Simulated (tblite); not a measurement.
**C7H12SSi: geometry relaxation**

C7H12SSi, SMILES CC(C)[SiH2]c1cccs1, computed with GFN2-xTB geometry optimisation, gas phase (tblite 0.8.0).

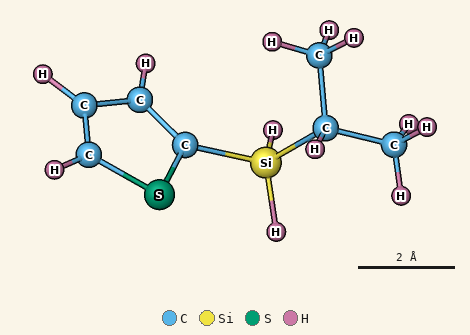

**Figure 1.** The input geometry (ball-and-stick view, seen on its broad side).

**Input**
```
{"job": {"kind": "relax", "xc": "GFN2-xTB", "basis": "xTB"}, "charge": 0, "multiplicity": 1}
C     -1.516300     0.664200     1.216800
C     -1.567200     0.216300    -0.257200
C     -2.984600    -0.209200    -0.611500
Si    -0.283100    -1.137100    -0.663300
C      1.396500    -0.386800    -0.333200
C      2.290500    -0.493900     0.706600
C      3.470600     0.290800     0.501500
C      3.444100     0.970800    -0.687200
S      2.006200     0.660500    -1.565000
H     -2.256800     1.466100     1.396900
H     -0.541900     1.055900     1.490600
H     -1.764700    -0.159700     1.903200
H     -1.310600     1.078200    -0.861800
H     -3.691200     0.615100    -0.434400
H     -3.329200    -1.059700    -0.023800
H     -3.073700    -0.472700    -1.662500
H     -0.484200    -2.307500     0.247900
H     -0.422200    -1.581100    -2.070500
H      2.118400    -1.102200     1.592700
H      4.302300     0.348900     1.207900
H      4.188100     1.632700    -1.094000
```

The first line tells a small driver script what to run in tblite; the rest is the geometry in Å.

Run on 1 CPU thread, shared host.

Run as:
```bash
OMP_NUM_THREADS=1 python <driver script> task.json out
```

**The program's output**
```
step      E/eV     max force
  0    -708.86458    0.824
  1    -708.90653    0.467
  2    -708.92147    0.238
  3    -708.92629    0.204
  4    -708.93268    0.162
  5    -708.93611    0.202
  6    -708.93908    0.168
  7    -708.94086    0.091
  8    -708.94192    0.073
  9    -708.94259    0.080
 10    -708.94321    0.068
 11    -708.94379    0.066
 12    -708.94435    0.057
 13    -708.94495    0.068
 14    -708.94568    0.095
 15    -708.94649    0.098
 16    -708.94722    0.074
 17    -708.94778    0.050
 18    -708.94828    0.058
 19    -708.94882    0.062
 20    -708.94939    0.061
 21    -708.94988    0.061
 22    -708.95024    0.043
 23    -708.95052    0.050
 24    -708.95073    0.040
 25    -708.95089    0.035
 26    -708.95100    0.025
 27    -708.95109    0.027
 28    -708.95118    0.027
 29    -708.95127    0.021
 30    -708.95135    0.024
 31    -708.95142    0.023
 32    -708.95147    0.016
 33    -708.95151    0.012
 34    -708.95155    0.012
 35    -708.95158    0.014
 36    -708.95162    0.015
 37    -708.95165    0.015
 38    -708.95168    0.016
 39    -708.95173    0.019
 40    -708.95180    0.024
 41    -708.95191    0.028
 42    -708.95203    0.029
 43    -708.95214    0.028
 44    -708.95222    0.026
 45    -708.95231    0.025
 46    -708.95240    0.027
 47    -708.95250    0.022
 48    -708.95258    0.018
 49    -708.95264    0.021
 50    -708.95270    0.021
 51    -708.95277    0.021
 52    -708.95284    0.021
 53    -708.95291    0.020
 54    -708.95300    0.022
 55    -708.95312    0.029
 56    -708.95326    0.028
 57    -708.95338    0.023
 58    -708.95346    0.018
 59    -708.95350    0.016
 60    -708.95355    0.017
 61    -708.95360    0.020
 62    -708.95366    0.017
 63    -708.95372    0.015
 64    -708.95377    0.017
 65    -708.95382    0.018
 66    -708.95388    0.021
 67    -708.95394    0.017
 68    -708.95400    0.015
 69    -708.95405    0.015
 70    -708.95411    0.016
 71    -708.95418    0.019
 72    -708.95423    0.014
 73    -708.95427    0.012
 74    -708.95429    0.014
 75    -708.95432    0.016
 76    -708.95438    0.020
 77    -708.95445    0.024
 78    -708.95454    0.021
 79    -708.95461    0.023
 80    -708.95469    0.021
 81    -708.95477    0.018
 82    -708.95485    0.020
 83    -708.95491    0.018
 84    -708.95496    0.015
 85    -708.95502    0.014
 86    -708.95507    0.015
 87    -708.95511    0.014
 88    -708.95515    0.014
 89    -708.95518    0.013
 90    -708.95523    0.016
 91    -708.95527    0.013
 92    -708.95531    0.012
 93    -708.95534    0.013
 94    -708.95537    0.012
 95    -708.95541    0.010
 96    -708.95544    0.009
```

**Trajectory as extended XYZ (Å, eV, eV/Å), 10 of the 97 frames kept, from step=0 to step=96**
```
21
Properties=species:S:1:pos:R:3:forces:R:3 step=0 energy=-708.86458
C    -1.5163    0.6642    1.2168   -0.5000   0.0340   0.0780
C    -1.5672    0.2163   -0.2572   -0.0790  -0.1940   0.5860
C    -2.9846   -0.2092   -0.6115   -0.4700   0.2670  -0.0770
Si   -0.2831   -1.1371   -0.6633   -0.3370  -0.6440   0.3890
C     1.3965   -0.3868   -0.3332    0.3890  -0.2010   0.3870
C     2.2905   -0.4939    0.7066    0.2670   0.3690  -0.3480
C     3.4706    0.2908    0.5015   -0.2560  -0.0830  -0.0520
C     3.4441    0.9708   -0.6872    0.1390  -0.2820   0.5870
S     2.0062    0.6605   -1.5650    0.1200   0.1610  -0.0860
H    -2.2568    1.4661    1.3969    0.3050  -0.3390  -0.1300
H    -0.5419    1.0559    1.4906    0.1050  -0.0560  -0.0600
H    -1.7647   -0.1597    1.9032    0.1290   0.2170  -0.3420
H    -1.3106    1.0782   -0.8618   -0.0210   0.3670  -0.2110
H    -3.6912    0.6151   -0.4344    0.1940  -0.1720   0.0220
H    -3.3292   -1.0597   -0.0238    0.1940   0.0360   0.0200
H    -3.0737   -0.4727   -1.6625    0.1050  -0.0640  -0.0380
H    -0.4842   -2.3075    0.2479    0.1220   0.3410  -0.2850
H    -0.4222   -1.5811   -2.0705    0.0930   0.1390   0.2540
H     2.1184   -1.1022    1.5927    0.0450   0.2510  -0.4110
H     4.3023    0.3489    1.2079   -0.4560  -0.0530  -0.3410
H     4.1881    1.6327   -1.0940   -0.0880  -0.0950   0.0580
21
Properties=species:S:1:pos:R:3:forces:R:3 step=11 energy=-708.94379
C    -1.5253    0.6667    1.2141   -0.0020   0.0000  -0.0180
C    -1.5775    0.2257   -0.2472   -0.0040  -0.0290  -0.0140
C    -2.9949   -0.2028   -0.6138   -0.0120   0.0000  -0.0090
Si   -0.2963   -1.1497   -0.6122   -0.0050   0.0560  -0.0340
C     1.4029   -0.3954   -0.3530   -0.0210   0.0010  -0.0360
C     2.2897   -0.4871    0.6791   -0.0340   0.0100  -0.0270
C     3.4561    0.2871    0.4965   -0.0010  -0.0150   0.0250
C     3.4487    0.9686   -0.6772    0.0210  -0.0140   0.0100
S     2.0192    0.6718   -1.5790   -0.0060  -0.0180   0.0310
H    -2.2479    1.4613    1.3967    0.0080   0.0110   0.0240
H    -0.5354    1.0378    1.4688    0.0200   0.0050   0.0260
H    -1.7612   -0.1650    1.8753   -0.0020   0.0090  -0.0020
H    -1.3259    1.0965   -0.8658   -0.0010  -0.0200   0.0130
H    -3.6982    0.6096   -0.4323   -0.0080  -0.0080   0.0030
H    -3.3056   -1.0582   -0.0175    0.0130  -0.0050  -0.0030
H    -3.0581   -0.4774   -1.6639    0.0040  -0.0180  -0.0020
H    -0.4654   -2.3125    0.2645    0.0200   0.0340   0.0350
H    -0.4034   -1.5530   -2.0195   -0.0090  -0.0170   0.0060
H     2.1119   -1.0917    1.5523   -0.0110   0.0050  -0.0490
H     4.2607    0.3321    1.2081    0.0220   0.0070   0.0160
H     4.1969    1.6251   -1.0747    0.0060   0.0060   0.0060
21
Properties=species:S:1:pos:R:3:forces:R:3 step=21 energy=-708.94988
C    -1.5228    0.6690    1.2161    0.0010  -0.0010  -0.0280
C    -1.5846    0.2344   -0.2482    0.0010  -0.0240  -0.0140
C    -2.9976   -0.2121   -0.6128    0.0000  -0.0070   0.0000
Si   -0.2962   -1.1300   -0.6199   -0.0080  -0.0070  -0.0100
C     1.4045   -0.3791   -0.3883   -0.0290   0.0020  -0.0010
C     2.2745   -0.4884    0.6560   -0.0150  -0.0010  -0.0160
C     3.4484    0.2784    0.5005    0.0100  -0.0170   0.0030
C     3.4623    0.9654   -0.6698    0.0240   0.0270   0.0130
S     2.0437    0.6929   -1.5942   -0.0260  -0.0260   0.0110
H    -2.2311    1.4744    1.4101    0.0020  -0.0190  -0.0010
H    -0.5263    1.0235    1.4718    0.0060   0.0050   0.0000
H    -1.7653   -0.1650    1.8729   -0.0140   0.0270  -0.0160
H    -1.3400    1.1049   -0.8690   -0.0230   0.0160   0.0270
H    -3.7150    0.5895   -0.4354    0.0170  -0.0220   0.0050
H    -3.2935   -1.0722   -0.0155    0.0020   0.0110   0.0120
H    -3.0546   -0.4955   -1.6616   -0.0020   0.0130   0.0060
H    -0.4291   -2.2529    0.3140   -0.0050  -0.0040  -0.0060
H    -0.4205   -1.5777   -2.0115   -0.0200  -0.0130   0.0120
H     2.0744   -1.1085    1.5125    0.0070   0.0180  -0.0090
H     4.2431    0.3168    1.2236    0.0170  -0.0090   0.0140
H     4.2167    1.6220   -1.0518    0.0530   0.0300  -0.0030
21
Properties=species:S:1:pos:R:3:forces:R:3 step=32 energy=-708.95147
C    -1.5231    0.6699    1.2115    0.0040   0.0030  -0.0030
C    -1.5869    0.2357   -0.2523   -0.0040   0.0060   0.0000
C    -2.9988   -0.2179   -0.6098    0.0010  -0.0050   0.0020
Si   -0.2957   -1.1256   -0.6247   -0.0140   0.0010   0.0030
C     1.4045   -0.3688   -0.3987    0.0020  -0.0060   0.0060
C     2.2719   -0.4858    0.6471    0.0070  -0.0040   0.0040
C     3.4516    0.2742    0.5011    0.0060   0.0010  -0.0070
C     3.4747    0.9694   -0.6646   -0.0050   0.0080  -0.0010
S     2.0558    0.7049   -1.5959    0.0050   0.0090  -0.0030
H    -2.2282    1.4777    1.4056   -0.0020  -0.0060  -0.0040
H    -0.5250    1.0203    1.4681   -0.0040  -0.0020   0.0020
H    -1.7721   -0.1620    1.8678    0.0000   0.0090  -0.0020
H    -1.3541    1.1130   -0.8674    0.0040  -0.0090  -0.0090
H    -3.7179    0.5801   -0.4282   -0.0030  -0.0050   0.0060
H    -3.2872   -1.0781   -0.0095   -0.0010  -0.0040   0.0060
H    -3.0600   -0.5006   -1.6581   -0.0050   0.0020  -0.0020
H    -0.4240   -2.2409    0.3211    0.0050   0.0100  -0.0110
H    -0.4409   -1.5977   -2.0060    0.0070   0.0060   0.0040
H     2.0680   -1.1060    1.5018   -0.0080  -0.0070   0.0080
H     4.2431    0.3019    1.2291    0.0020  -0.0040  -0.0010
H     4.2355    1.6257   -1.0384    0.0040  -0.0050   0.0020
21
Properties=species:S:1:pos:R:3:forces:R:3 step=43 energy=-708.95214
C    -1.5270    0.6792    1.2024   -0.0010  -0.0020  -0.0030
C    -1.5921    0.2363   -0.2587   -0.0110   0.0050   0.0000
C    -3.0053   -0.2263   -0.6009   -0.0010  -0.0110   0.0000
Si   -0.2928   -1.1189   -0.6285   -0.0170   0.0220   0.0010
C     1.4064   -0.3601   -0.3979    0.0000   0.0020   0.0100
C     2.2753   -0.4893    0.6455    0.0000   0.0070   0.0110
C     3.4592    0.2652    0.5029    0.0010   0.0010  -0.0100
C     3.4823    0.9702   -0.6568    0.0070  -0.0050  -0.0100
S     2.0602    0.7209   -1.5875    0.0120   0.0010   0.0040
H    -2.2335    1.4868    1.3925    0.0070   0.0030  -0.0070
H    -0.5297    1.0295    1.4615   -0.0040   0.0010  -0.0090
H    -1.7795   -0.1504    1.8600    0.0090   0.0060   0.0100
H    -1.3677    1.1085   -0.8842    0.0020   0.0040   0.0100
H    -3.7295    0.5641   -0.4047    0.0140   0.0020  -0.0040
H    -3.2791   -1.0903    0.0008   -0.0010  -0.0150  -0.0010
H    -3.0797   -0.5043   -1.6495    0.0000  -0.0060  -0.0010
H    -0.4142   -2.2344    0.3170   -0.0030   0.0010  -0.0060
H    -0.4334   -1.5891   -2.0108    0.0050   0.0020   0.0030
H     2.0660   -1.1110    1.4978    0.0040  -0.0150   0.0020
H     4.2551    0.2831    1.2269   -0.0160  -0.0090   0.0000
H     4.2500    1.6199   -1.0281   -0.0060   0.0070  -0.0020
21
Properties=species:S:1:pos:R:3:forces:R:3 step=53 energy=-708.95291
C    -1.5314    0.6937    1.1927   -0.0020  -0.0010  -0.0030
C    -1.6024    0.2375   -0.2639   -0.0120   0.0050  -0.0030
C    -3.0129   -0.2430   -0.5916   -0.0090  -0.0060   0.0040
Si   -0.2911   -1.1040   -0.6331   -0.0070   0.0080   0.0000
C     1.4057   -0.3444   -0.3917    0.0060  -0.0150  -0.0090
C     2.2789   -0.4938    0.6452   -0.0060   0.0020   0.0040
C     3.4686    0.2516    0.5045   -0.0040  -0.0040   0.0000
C     3.4934    0.9663   -0.6493    0.0090   0.0030   0.0040
S     2.0656    0.7385   -1.5762   -0.0010   0.0050   0.0140
H    -2.2373    1.5032    1.3758    0.0100   0.0040   0.0050
H    -0.5325    1.0461    1.4420   -0.0040   0.0110   0.0020
H    -1.7806   -0.1281    1.8614    0.0090  -0.0010   0.0020
H    -1.3928    1.1088   -0.8953    0.0030   0.0050  -0.0060
H    -3.7418    0.5390   -0.3803   -0.0050  -0.0030  -0.0120
H    -3.2692   -1.1133    0.0086    0.0040  -0.0100   0.0060
H    -3.1002   -0.5173   -1.6404    0.0160   0.0030   0.0030
H    -0.4081   -2.2234    0.3068   -0.0100  -0.0160   0.0080
H    -0.4179   -1.5716   -2.0169   -0.0050   0.0000  -0.0100
H     2.0704   -1.1258    1.4903   -0.0020  -0.0010   0.0010
H     4.2643    0.2536    1.2287    0.0020   0.0040  -0.0120
H     4.2623    1.6157   -1.0179    0.0100   0.0060   0.0000
21
Properties=species:S:1:pos:R:3:forces:R:3 step=64 energy=-708.95377
C    -1.5328    0.7175    1.1831    0.0000  -0.0040  -0.0020
C    -1.6154    0.2430   -0.2668    0.0020   0.0030  -0.0100
C    -3.0194   -0.2661   -0.5803   -0.0030  -0.0010   0.0000
Si   -0.2931   -1.0871   -0.6380    0.0080  -0.0070   0.0000
C     1.4063   -0.3344   -0.3862   -0.0020   0.0010  -0.0070
C     2.2836   -0.5036    0.6444   -0.0090  -0.0010  -0.0030
C     3.4781    0.2348    0.5067    0.0000  -0.0130   0.0040
C     3.5036    0.9650   -0.6372    0.0000   0.0010   0.0110
S     2.0679    0.7624   -1.5577   -0.0020   0.0000   0.0020
H    -2.2403    1.5259    1.3658   -0.0050  -0.0110   0.0010
H    -0.5337    1.0804    1.4166   -0.0010   0.0060  -0.0010
H    -1.7666   -0.0988    1.8636   -0.0010   0.0030   0.0100
H    -1.4258    1.1096   -0.9102    0.0060   0.0120  -0.0110
H    -3.7647    0.4993   -0.3662    0.0040   0.0060   0.0000
H    -3.2536   -1.1427    0.0199    0.0070   0.0000   0.0120
H    -3.1054   -0.5412   -1.6289    0.0030  -0.0050   0.0000
H    -0.4188   -2.2166    0.2903    0.0020   0.0010   0.0010
H    -0.4118   -1.5442   -2.0269   -0.0050   0.0040   0.0010
H     2.0744   -1.1456    1.4819    0.0020   0.0000  -0.0010
H     4.2799    0.2201    1.2236    0.0020   0.0000   0.0060
H     4.2786    1.6118   -0.9981   -0.0080   0.0050  -0.0100
21
Properties=species:S:1:pos:R:3:forces:R:3 step=75 energy=-708.95432
C    -1.5335    0.7352    1.1725    0.0030   0.0010   0.0030
C    -1.6193    0.2496   -0.2734    0.0090   0.0000   0.0000
C    -3.0182   -0.2815   -0.5703    0.0000   0.0000   0.0010
Si   -0.2931   -1.0758   -0.6441   -0.0050  -0.0110  -0.0030
C     1.4063   -0.3289   -0.3844   -0.0060   0.0010  -0.0020
C     2.2852   -0.5150    0.6416   -0.0010  -0.0020  -0.0010
C     3.4830    0.2190    0.5098    0.0000   0.0000  -0.0010
C     3.5073    0.9651   -0.6240   -0.0020   0.0030   0.0000
S     2.0675    0.7812   -1.5421    0.0080   0.0060  -0.0100
H    -2.2540    1.5319    1.3548   -0.0020   0.0000   0.0010
H    -0.5391    1.1165    1.3965   -0.0020   0.0070  -0.0030
H    -1.7490   -0.0792    1.8614    0.0030  -0.0020   0.0020
H    -1.4433    1.1131   -0.9253    0.0000   0.0030  -0.0020
H    -3.7727    0.4748   -0.3578   -0.0050   0.0100   0.0010
H    -3.2309   -1.1546    0.0427   -0.0140  -0.0030   0.0070
H    -3.1089   -0.5704   -1.6147   -0.0010  -0.0040  -0.0030
H    -0.4218   -2.2088    0.2801    0.0030   0.0040  -0.0080
H    -0.4171   -1.5212   -2.0368    0.0080  -0.0050   0.0070
H     2.0744   -1.1653    1.4719    0.0050  -0.0090   0.0010
H     4.2869    0.1896    1.2240    0.0020   0.0050   0.0010
H     4.2815    1.6141   -0.9831    0.0000  -0.0010   0.0080
21
Properties=species:S:1:pos:R:3:forces:R:3 step=85 energy=-708.95502
C    -1.5324    0.7572    1.1601    0.0010  -0.0020  -0.0010
C    -1.6247    0.2541   -0.2798    0.0090  -0.0090   0.0040
C    -3.0217   -0.2948   -0.5549    0.0000  -0.0020  -0.0010
Si   -0.2933   -1.0665   -0.6542   -0.0010  -0.0080  -0.0010
C     1.4073   -0.3252   -0.3885    0.0010  -0.0010   0.0020
C     2.2878   -0.5336    0.6319    0.0040   0.0020   0.0070
C     3.4857    0.2023    0.5142    0.0090  -0.0020  -0.0050
C     3.5109    0.9694   -0.6054   -0.0060   0.0070  -0.0010
S     2.0702    0.8045   -1.5261    0.0040   0.0120  -0.0060
H    -2.2778    1.5306    1.3439    0.0070   0.0040   0.0010
H    -0.5489    1.1751    1.3670   -0.0040  -0.0040  -0.0130
H    -1.7115   -0.0558    1.8612    0.0060  -0.0020  -0.0030
H    -1.4642    1.1124   -0.9430   -0.0040  -0.0100   0.0020
H    -3.7812    0.4605   -0.3571   -0.0020   0.0130  -0.0030
H    -3.2249   -1.1529    0.0820   -0.0050  -0.0060   0.0080
H    -3.1165   -0.6125   -1.5903   -0.0030   0.0020  -0.0080
H    -0.4206   -2.2068    0.2613   -0.0020   0.0080   0.0010
H    -0.4092   -1.5114   -2.0480   -0.0040   0.0060   0.0050
H     2.0798   -1.2020    1.4483   -0.0060  -0.0050   0.0060
H     4.2897    0.1608    1.2275    0.0030  -0.0030   0.0050
H     4.2866    1.6242   -0.9505   -0.0060   0.0000   0.0010
21
Properties=species:S:1:pos:R:3:forces:R:3 step=96 energy=-708.95544
C    -1.5275    0.7697    1.1479    0.0000  -0.0010   0.0000
C    -1.6302    0.2506   -0.2853    0.0040   0.0020   0.0030
C    -3.0278   -0.3049   -0.5445    0.0000   0.0020  -0.0020
Si   -0.2922   -1.0628   -0.6591   -0.0060   0.0010  -0.0010
C     1.4082   -0.3211   -0.3884   -0.0080   0.0030   0.0040
C     2.2908   -0.5456    0.6268    0.0010  -0.0030   0.0030
C     3.4896    0.1903    0.5176    0.0000   0.0000   0.0040
C     3.5119    0.9761   -0.5889   -0.0030   0.0020  -0.0040
S     2.0691    0.8271   -1.5089   -0.0060   0.0040  -0.0050
H    -2.2852    1.5300    1.3356    0.0060   0.0040  -0.0010
H    -0.5497    1.2096    1.3337    0.0040  -0.0040  -0.0020
H    -1.6787   -0.0394    1.8597    0.0020  -0.0030   0.0020
H    -1.4797    1.1029   -0.9580   -0.0030   0.0010  -0.0070
H    -3.7855    0.4556   -0.3590   -0.0030   0.0020  -0.0030
H    -3.2307   -1.1506    0.1091    0.0060  -0.0010   0.0070
H    -3.1263   -0.6421   -1.5736   -0.0020   0.0030  -0.0060
H    -0.4209   -2.2034    0.2551    0.0030  -0.0010  -0.0020
H    -0.4084   -1.4978   -2.0556    0.0020  -0.0070  -0.0010
H     2.0823   -1.2262    1.4331    0.0020  -0.0040   0.0050
H     4.2951    0.1360    1.2285    0.0020  -0.0010   0.0010
H     4.2869    1.6355   -0.9262   -0.0020   0.0020   0.0030
```

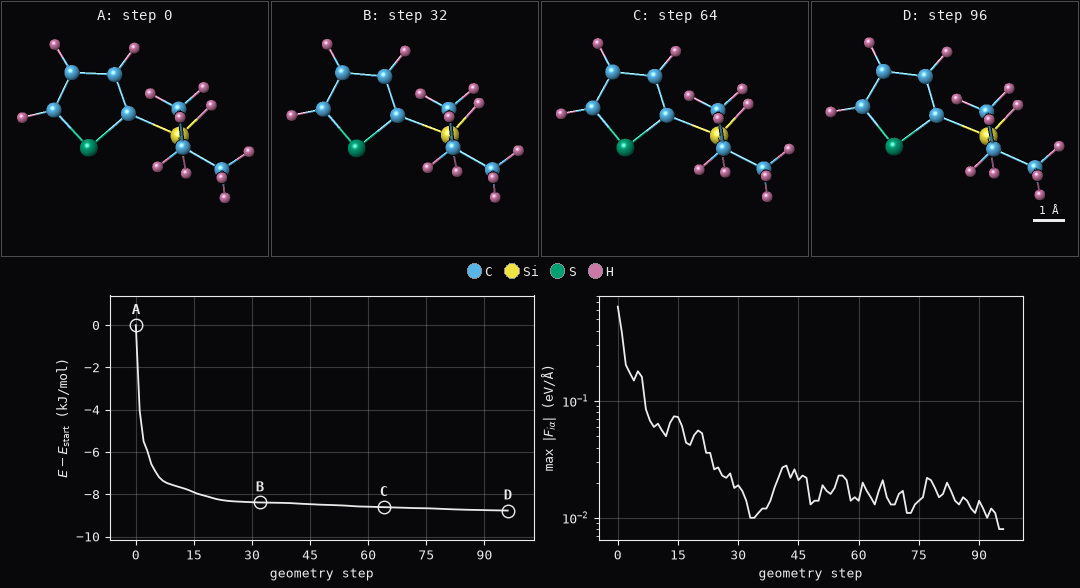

**Figure 2.** Frames of the relaxation (ball-and-stick view, seen at a tilt) above the curves, on which the letters mark them (steps are counted from 0).

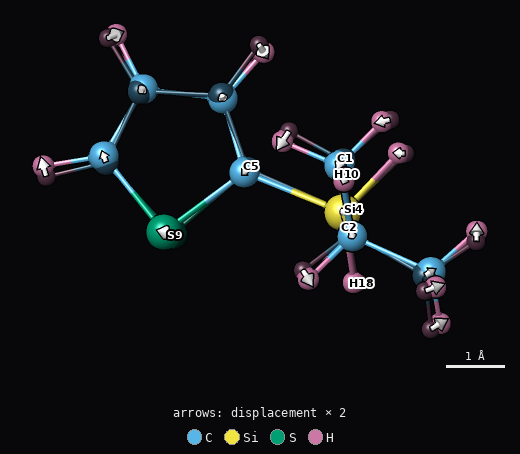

**Figure 3.** Start (faint) and end (solid) with the displacements as white arrows, magnified 2 times (ball-and-stick view, seen at a tilt). The two geometries are laid on each other by the best rigid fit. The energy falls by 8.77 kJ/mol in 96 geometry steps. The largest force component goes from 0.64 to 0.008 eV/Å. The largest move after the best rigid fit is that of H11, 0.22 Å. By element the largest moves are H 0.22 Å, S 0.19 Å, C 0.13 Å, Si 0.07 Å. Among the contacts that change: Si4–H17 1.497 → 1.467 Å, C6–C7 1.432 → 1.411 Å, C1–H10 1.106 → 1.090 Å, Si4–H18 1.482 → 1.467 Å. Among the angles that change: Si4–C5–S9 115.8° → 120.9°, Si4–C5–C6 133.3° → 129.0°, C2–Si4–C5 106.4° → 109.6°. (Atoms are counted from 1 in the order of the input.)

**Key numbers**

| quantity | value |
| --- | --- |
| outcome | converged |
| total energy | −708.9554 eV |
| wall time | 1.6 s |
| peak memory | 0.18 GiB |

Hardware used: one thread of Arm Neoverse N1. The machine was shared with other jobs.
